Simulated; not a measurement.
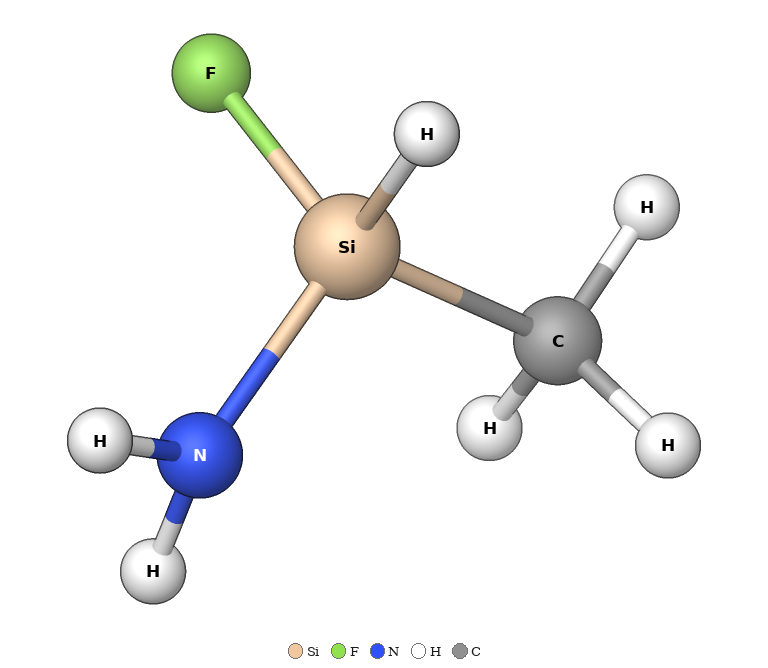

Starting geometry of the run.

Input file:

```yaml
crystal:
  periodic: [false, false, false]
  atoms:
    - {symbol: Si, position_ang: [0.248777, 0.613211, 0.092493]}
    - {symbol: F, position_ang: [1.839587, 0.805651, 0.246381]}
    - {symbol: N, position_ang: [-0.259765, 0.470909, -1.524612]}
    - {symbol: H, position_ang: [-0.133274, -0.381823, -2.044756]}
    - {symbol: H, position_ang: [-0.345740, 1.857786, 0.634792]}
    - {symbol: C, position_ang: [-0.197301, -0.917780, 1.034687]}
    - {symbol: H, position_ang: [-0.290795, 1.271454, -2.134011]}
    - {symbol: H, position_ang: [0.182816, -0.866855, 2.057377]}
    - {symbol: H, position_ang: [0.236452, -1.804204, 0.563552]}
    - {symbol: H, position_ang: [-1.280756, -1.048350, 1.074096]}
basis:
  gaussian: {orbitals: cc-pVDZ}
hamiltonian: {xc: pbe0, dispersion: d4}
neb:
  images: 5
  climbing: false
  max_iterations: 25
  initial_path: idpp
  spring: 10.0
  final_atoms:
    - {symbol: Si, position_ang: [-0.684650, 0.691428, 0.120394]}
    - {symbol: F, position_ang: [1.810185, -0.945289, -1.517212]}
    - {symbol: N, position_ang: [0.048793, 0.896771, -1.286774]}
    - {symbol: H, position_ang: [1.177727, -0.207129, -1.537702]}
    - {symbol: H, position_ang: [-1.779086, 1.553648, 0.640543]}
    - {symbol: C, position_ang: [-0.174391, -0.696268, 1.211259]}
    - {symbol: H, position_ang: [-0.184973, 1.639014, -1.929708]}
    - {symbol: H, position_ang: [0.177453, -0.319574, 2.175501]}
    - {symbol: H, position_ang: [0.626858, -1.248983, 0.716225]}
    - {symbol: H, position_ang: [-1.017916, -1.363617, 1.407474]}
```

It was started with:

```sh
dft run in.yaml --threads 4 --pin off --events-out ev --progress --plain --max-ram 9574MiB
```

Output (its end):

```
mean field -13209.61388076 eV, -485.4443563202 hartree, gradient 1.2e-6 eV, S^2 0.000000; 0 other end points of the search recorded, 0 dependent functions left out
the calculation of the forces begins
reference -13209.61390598 eV, -485.4443572470 hartree; 21, 21 occupied and 69, 69 virtual orbitals, 960 factors
these checks for a lower state are left out or cut short: stability, starts, cluster_reference, orbital_swaps, neighbouring_geometries, increment
961 factors; integrals over basis functions are off by at most 8.6e-4 eV
mean field -13209.87768181 eV, -485.4540508299 hartree, gradient 2.2e-6 eV, S^2 0.000000; 0 other end points of the search recorded, 0 dependent functions left out
the calculation of the forces begins
reference -13209.87770683 eV, -485.4540517492 hartree; 21, 21 occupied and 69, 69 virtual orbitals, 961 factors
NEB iter  17: max|band force component| = 4.154e-2 eV/Å  barrier→ = 3.0590 eV  barrier← = 0.0972 eV  highest movable image's point: of a kind that is not told: the force calls were inconclusive, a negative curvature could not be distinguished from the path's own, the only one lies far off the path, or fixed occupations may fill a level only in part  Δτ_max = 0.0000 Å  (711 SCF iters)
Total energy: -13210.07395572 eV, -485.4612637629 hartree
Atom 0 at    -0.464715     0.745667     0.041778 Å, force    -0.024625     0.015587    -0.004965 eV/Å
Atom 1 at     1.982965    -0.655526    -0.783816 Å, force     0.022115    -0.066115    -0.063182 eV/Å
Atom 2 at    -0.044065     0.702123    -1.531361 Å, force    -0.017720     0.038552     0.065162 eV/Å
Atom 3 at     1.308239    -0.202847    -1.308059 Å, force     0.029022    -0.048984     0.025948 eV/Å
Atom 4 at    -0.945077     1.965869     0.771331 Å, force    -0.060407     0.005980     0.000269 eV/Å
Atom 5 at    -0.438652    -0.801128     1.061935 Å, force    -0.002500     0.029375    -0.000286 eV/Å
Atom 6 at    -0.116614     1.568648    -2.064299 Å, force     0.016235     0.011352    -0.009421 eV/Å
Atom 7 at     0.312909    -0.715462     1.862051 Å, force     0.004011     0.014996    -0.004965 eV/Å
Atom 8 at    -0.172638    -1.649399     0.418025 Å, force     0.025275     0.018387    -0.000349 eV/Å
Atom 9 at    -1.422352    -0.957947     1.532413 Å, force     0.008594    -0.019130    -0.008211 eV/Å
Dipole moment:    -0.582309     0.339342     0.419077 e Å
```

Self-consistency was reached.

Run time: the run behind this (10 atoms in its input) took 1.9 min on 4 threads of Arm Neoverse V1. The host was shared with other jobs. The program was a development build.
